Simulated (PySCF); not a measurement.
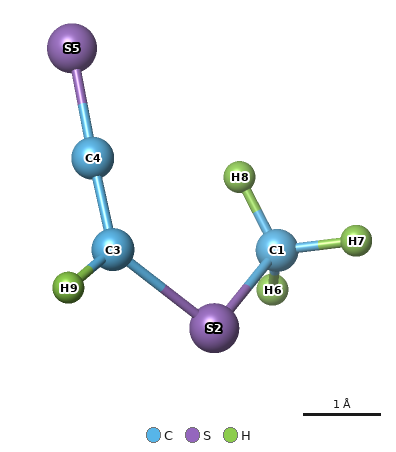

This is the input geometry for a relaxation of C$_{3}$H$_{4}$S$_{2}$. Style: ball-and-stick. Shown from a free direction.

The start comes from GFN2-xTB.

These are results of PBE0-D3(BJ)/def2-SVP geometry optimisation, gas phase in PySCF 2.14.0, density-fitted response routines, not measurements.

```xyz
9

C    -1.4040   -0.2802   -0.1329
S    -0.3803    0.8487   -1.1283
C     1.2337    0.6814   -0.4118
C     1.5502   -0.0682    0.5954
S     1.8737   -0.9931    1.8139
H    -1.8036   -1.0494   -0.7869
H    -2.2136    0.2938    0.3075
H    -0.7934   -0.7261    0.6434
H     1.9510    1.2993   -0.9254
```

> Where does the relaxation end?

The largest move after the best rigid fit is that of H8, 0.97 Å. Largest moves by element: H 0.97 Å, S 0.50 Å, C 0.24 Å. Near-neighbour distances that change, for instance: C3–C4 1.295 → 1.315 Å, C1–S2 1.820 → 1.800 Å, C1–H8 1.084 → 1.100 Å, C1–H6 1.086 → 1.100 Å. Among the angles between lasting bonds that change: C4–C3–H9 122.7° → 118.6°, S2–C3–H9 111.1° → 114.2°, S2–C1–H6 108.5° → 111.4°. Among other motions, groups turn about C1–S2 by about 60°. The energy falls by 0.140 eV in 10 geometry steps. Largest force component: 1 eV/Å at the start, 0.0092 eV/Å at the end.

Step by step:

```tsv
step	E − E(0), eV	largest force component, eV/Å
0	0.0000	1.0103
1	-0.0452	0.1305
2	-0.0528	0.0616
3	-0.0702	0.2645
4	-0.0913	0.5318
5	-0.1150	0.3471
6	-0.1322	0.1299
7	-0.1385	0.0801
8	-0.1396	0.0413
9	-0.1402	0.0176
10	-0.1404	0.0092
```

Final geometry:

```xyz
9

C    -1.3975   -0.1815   -0.0515
S    -0.4384    1.0091   -1.0020
C     1.1919    0.6784   -0.4243
C     1.5571   -0.2441    0.4391
S     1.9832   -1.3430    1.4670
H    -1.0985   -1.2138   -0.2845
H    -2.4444   -0.0347   -0.3496
H    -1.3003    0.0012    1.0286
H     1.9605    1.3345   -0.8480
```

After the run, drawn alike:

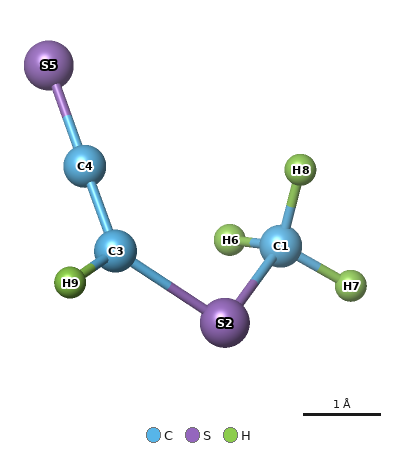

The PBE0-D3(BJ)/def2-SVP geometry optimisation behind this (9 atoms in its input) took 35 s on one thread (processor not recorded).
